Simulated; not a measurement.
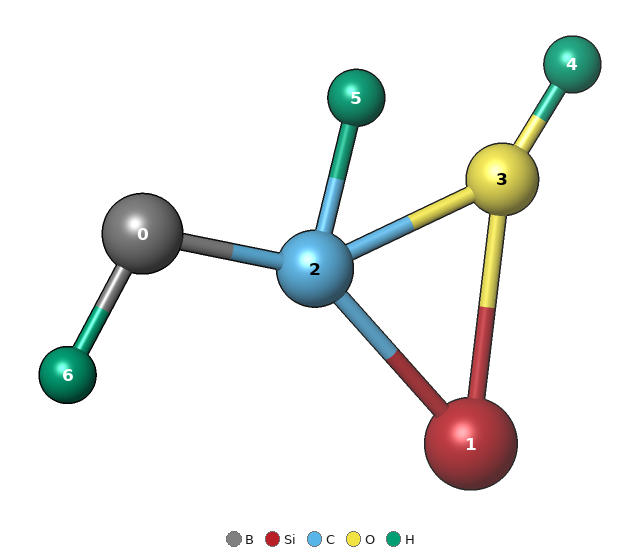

The structure as it stands in the input. Atoms are numbered from 0, in the order of the input.

Input:

```yaml
crystal:
  periodic: [false, false, false]
  atoms:
    - {symbol: B, position_ang: [1.187605, -0.605020, 0.884142]}
    - {symbol: Si, position_ang: [0.206157, 0.367130, -1.785112]}
    - {symbol: C, position_ang: [0.360041, -0.100870, -0.070723]}
    - {symbol: O, position_ang: [-1.066966, 0.436378, -0.354705]}
    - {symbol: H, position_ang: [-1.939042, 0.630350, 0.023129]}
    - {symbol: H, position_ang: [-0.582067, 0.005462, 0.762530]}
    - {symbol: H, position_ang: [2.196282, -0.810958, 0.371638]}
basis:
  gaussian: {orbitals: def2-SVP}
hamiltonian: {xc: pbe, dispersion: d4}
relax: {f_tol: 0.03, max_steps: 250}
```

It was started with:

```sh
dft run in.yaml --threads 2 --pin off --events-out ev --progress --plain --max-ram 4352MiB
```

Output (its end):

```
mean field -11671.09750857 eV, -428.9049224861 hartree, gradient 2.0e-5 eV, S^2 0.000000; 1 other end points of the search recorded, 0 dependent functions left out
the calculation of the forces begins
reference -11671.09754259 eV, -428.9049237360 hartree; 18, 18 occupied and 57, 57 virtual orbitals, 825 factors
Total energy: -11671.24278504 eV, -428.9102612978 hartree
Atom 0 at     1.793676    -0.701917     0.462627 Å, force     0.000905     0.002942     0.003148 eV/Å
Atom 1 at    -0.308995     0.368094    -1.132860 Å, force     0.025048    -0.013071     0.002549 eV/Å
Atom 2 at     0.474165    -0.278286     0.468281 Å, force    -0.014290     0.022821    -0.015034 eV/Å
Atom 3 at    -1.835925     0.719171    -0.458842 Å, force    -0.015715    -0.000219     0.007279 eV/Å
Atom 4 at    -2.441966     1.081082    -1.132126 Å, force     0.002303     0.001541     0.002107 eV/Å
Atom 5 at    -0.252731    -0.231084     1.295999 Å, force    -0.008756    -0.006039     0.005342 eV/Å
Atom 6 at     2.933787    -1.034586     0.327819 Å, force     0.010505    -0.007975    -0.005392 eV/Å
Dipole moment:     0.012909     0.002805    -0.015409 e Å
```

The run behind this (7 atoms in its input) took 21 s on 2 threads of Arm Neoverse V1. The host was shared with other jobs. The program was a development build.
